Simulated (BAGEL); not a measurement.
# AlPNH4OF (SMILES [NH2][Al]([F])[PH]O): HF/6-31G(d) (density fitting with cc-pvqz-jkfit, spherical functions)

Aim: the vertical ionisation energy of AlPNH4OF at HF/6-31G* (density fitting with cc-pvqz-jkfit, spherical functions), from 2 runs. 

The results are computed with BAGEL 1.2.2.

3 further runs of the same task are left out: 3 set aside as unsound or not needed.

## (1) The system as given

AlPNH4OF: 9 atoms, total charge 0, spin state singlet. As SMILES, `[NH2][Al]([F])[PH]O`. Geometry: relaxed at PBE0-D4/def2-TZVP. This is one conformer, not always the lowest.

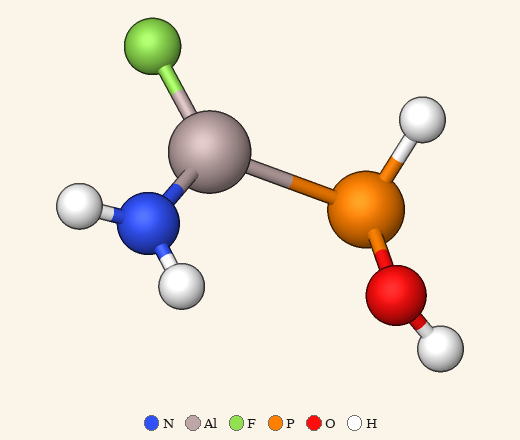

Viewed from a chosen angle; nitrogen blue, aluminium light grey, fluorine green, phosphorus orange, oxygen red, hydrogen white.

## (2) The energy at HF/6-31G(d) (density fitting with cc-pvqz-jkfit, spherical functions)

calc.json reads:

```json
{ "bagel": [

{
  "title": "molecule",
  "basis": "6-31gs.json",
  "df_basis": "cc-pvqz-jkfit",
  "angstrom": true,
  "geometry": [
    { "atom": "N", "xyz": [       1.489200,       1.004600,      -0.185800 ] },
    { "atom": "Al", "xyz": [       0.882400,      -0.572900,       0.285200 ] },
    { "atom": "F", "xyz": [       1.905300,      -1.677400,       0.966000 ] },
    { "atom": "P", "xyz": [      -1.322700,      -1.196100,      -0.158400 ] },
    { "atom": "O", "xyz": [      -1.889900,       0.351100,      -0.471500 ] },
    { "atom": "H", "xyz": [       0.893900,       1.722700,      -0.565900 ] },
    { "atom": "H", "xyz": [       2.431700,       1.338900,      -0.072400 ] },
    { "atom": "H", "xyz": [      -1.643200,      -1.310200,       1.230300 ] },
    { "atom": "H", "xyz": [      -2.658100,       0.293000,      -1.044600 ] }
  ]
},

{
  "title": "hf"
},

{
  "title": "print",
  "file": "orbitals.molden",
  "orbitals": true
}

]}
```

The basis set 6-31G* is read from a file made from the Basis Set Exchange's data (not shown).

Launch:

```sh
$ BAGEL_NUM_THREADS=1 BAGEL calc.json > calc.out
```

The program printed:

```text
* using 1 threads per process

  ===============================================================
  ===============================================================

  *** Geometry ***

  { "atom" : "N", "xyz" : [      2.814180,      1.898419,     -0.351111 ] },
  { "atom" : "Al", "xyz" : [      1.667494,     -1.082624,      0.538950 ] },
  { "atom" : "F", "xyz" : [      3.600495,     -3.169827,      1.825475 ] },
  { "atom" : "P", "xyz" : [     -2.499541,     -2.260301,     -0.299333 ] },
  { "atom" : "O", "xyz" : [     -3.571393,      0.663483,     -0.891006 ] },
  { "atom" : "H", "xyz" : [      1.689226,      3.255431,     -1.069396 ] },
  { "atom" : "H", "xyz" : [      4.595247,      2.530154,     -0.136816 ] },
  { "atom" : "H", "xyz" : [     -3.105198,     -2.475919,      2.324930 ] },
  { "atom" : "H", "xyz" : [     -5.023081,      0.553690,     -1.974008 ] },

  Number of auxiliary basis functions:      818

  Since a DF basis is specified, we compute 2- and 3-index integrals:
    o Being stored without compression. Storage requirement is 0.048 GB

  Number of basis functions:       86
  Number of electrons      :       56

    * METHOD: MOLECULE                             0.58

  *** RHF ***

  === Nuclear Repulsion ===
   276.1512580034

      * DIIS with orbital gradients will be used.

  === RHF iteration (6-31gs.json) ===
      0       -813.40367009          0.02622879           0.13
      1       -813.65615841          0.01716064           0.12
      2       -813.81451406          0.00146934           0.12
      3       -813.81698405          0.00045259           0.12
      4       -813.81717893          0.00015381           0.12
      5       -813.81721181          0.00003995           0.12
      6       -813.81721521          0.00001231           0.12
      7       -813.81721558          0.00000319           0.13
      8       -813.81721560          0.00000133           0.12
      9       -813.81721560          0.00000050           0.12
     10       -813.81721560          0.00000016           0.12
     11       -813.81721560          0.00000008           0.12
     12       -813.81721560          0.00000002           0.12
     13       -813.81721560          0.00000001           0.12
    * SCF iteration converged.

    * Permanent dipole moment:
           (    0.321685,    -0.625158,     0.375546) a.u.

    * METHOD: HF                                   1.96

    * METHOD: PRINT                                0.01

  ===============================================================
```

Run time: 2.7 s. Hardware: 1 thread of Intel Xeon 6975P-C (Granite Rapids), shared host; peak memory 0.2 GiB.

## (3) The doublet cation

hf.json reads:

```json
{ "bagel" : [

{
  "title" : "molecule",
  "basis" : "6-31gs.json",
  "df_basis" : "cc-pvqz-jkfit",
  "angstrom" : true,
  "geometry" : [
    { "atom" : "N", "xyz" : [    1.489200,    1.004600,   -0.185800 ] },
    { "atom" : "Al", "xyz" : [    0.882400,   -0.572900,    0.285200 ] },
    { "atom" : "F", "xyz" : [    1.905300,   -1.677400,    0.966000 ] },
    { "atom" : "P", "xyz" : [   -1.322700,   -1.196100,   -0.158400 ] },
    { "atom" : "O", "xyz" : [   -1.889900,    0.351100,   -0.471500 ] },
    { "atom" : "H", "xyz" : [    0.893900,    1.722700,   -0.565900 ] },
    { "atom" : "H", "xyz" : [    2.431700,    1.338900,   -0.072400 ] },
    { "atom" : "H", "xyz" : [   -1.643200,   -1.310200,    1.230300 ] },
    { "atom" : "H", "xyz" : [   -2.658100,    0.293000,   -1.044600 ] }
  ]
},
{ "title" : "uhf", "charge" : 1, "nopen" : 1 },
{ "title" : "print", "file" : "orbitals.molden", "orbitals" : true }

]}
```

The basis set 6-31G* is read from a file made from the Basis Set Exchange's data (not shown).

Launch:

```sh
$ BAGEL_NUM_THREADS=1 BAGEL hf.json > hf.out
```

The program printed:

```text
* using 1 threads per process

  ===============================================================
  ===============================================================

  *** Geometry ***

  { "atom" : "N", "xyz" : [      2.814180,      1.898419,     -0.351111 ] },
  { "atom" : "Al", "xyz" : [      1.667494,     -1.082624,      0.538950 ] },
  { "atom" : "F", "xyz" : [      3.600495,     -3.169827,      1.825475 ] },
  { "atom" : "P", "xyz" : [     -2.499541,     -2.260301,     -0.299333 ] },
  { "atom" : "O", "xyz" : [     -3.571393,      0.663483,     -0.891006 ] },
  { "atom" : "H", "xyz" : [      1.689226,      3.255431,     -1.069396 ] },
  { "atom" : "H", "xyz" : [      4.595247,      2.530154,     -0.136816 ] },
  { "atom" : "H", "xyz" : [     -3.105198,     -2.475919,      2.324930 ] },
  { "atom" : "H", "xyz" : [     -5.023081,      0.553690,     -1.974008 ] },

  Number of auxiliary basis functions:      818

  Since a DF basis is specified, we compute 2- and 3-index integrals:
    o Being stored without compression. Storage requirement is 0.048 GB

  Number of basis functions:       86
  Number of electrons      :       56

    * METHOD: MOLECULE                             0.58

  *** Open-shell HF ***

  === Nuclear Repulsion ===
   276.1512580034

      * DIIS with orbital gradients will be used.

  === UHF iteration (6-31gs.json) ===
      0       -813.06299214          0.05283443           0.25
      1       -813.31513437          0.03740617           0.24
      2       -813.42581624          0.02512092           0.24
      3       -813.51131412          0.00143734           0.24
      4       -813.51244150          0.00073874           0.24
      5       -813.51268320          0.00025006           0.25
      6       -813.51274646          0.00010389           0.24
      7       -813.51276320          0.00003990           0.24
      8       -813.51276797          0.00001404           0.24
      9       -813.51276922          0.00000879           0.24
     10       -813.51276979          0.00000607           0.24
     11       -813.51277015          0.00000324           0.25
     12       -813.51277025          0.00000138           0.25
     13       -813.51277026          0.00000078           0.25
     14       -813.51277026          0.00000054           0.25
     15       -813.51277026          0.00000033           0.25
     16       -813.51277027          0.00000019           0.25
     17       -813.51277027          0.00000012           0.25
     18       -813.51277027          0.00000007           0.25
     19       -813.51277027          0.00000005           0.25
     20       -813.51277027          0.00000003           0.25
     21       -813.51277027          0.00000003           0.25
     22       -813.51277027          0.00000002           0.25
     23       -813.51277027          0.00000001           0.25
     24       -813.51277027          0.00000001           0.25
    * SCF iteration converged.

    * S^2 (UHF) is 0.7621

    * Permanent dipole moment:
           (    2.356556,     0.248946,     0.809402) a.u.

    * METHOD: UHF                                  6.40

    * METHOD: PRINT                                0.01

  ===============================================================
```

Run time: 7.2 s. Hardware: 1 thread of Intel Xeon 6975P-C (Granite Rapids), shared host; peak memory 0.19 GiB.

## (4) Results

At HF/6-31G* (density fitting with cc-pvqz-jkfit, spherical functions):

| quantity | value |
| --- | --- |
| singlet AlPNH4OF: total energy | -813.81722 Eh |
| singlet AlPNH4OF: dipole moment | 2.03 D |
| singlet AlPNH4OF: HOMO energy | -9.41 eV |
| singlet AlPNH4OF: LUMO energy | 2.72 eV |
| singlet AlPNH4OF: HOMO–LUMO gap | 12.13 eV |
| doublet cation: total energy | -813.51277 Eh |
| doublet cation: ⟨S²⟩ | 0.762 |
| vertical ionisation energy (to the doublet cation) | 8.284 eV |

In words: The vertical ionisation energy comes to 8.28 eV (799 kJ/mol). The negative HOMO energy of the first species, 9.41 eV, lies 1.12 eV above that difference.
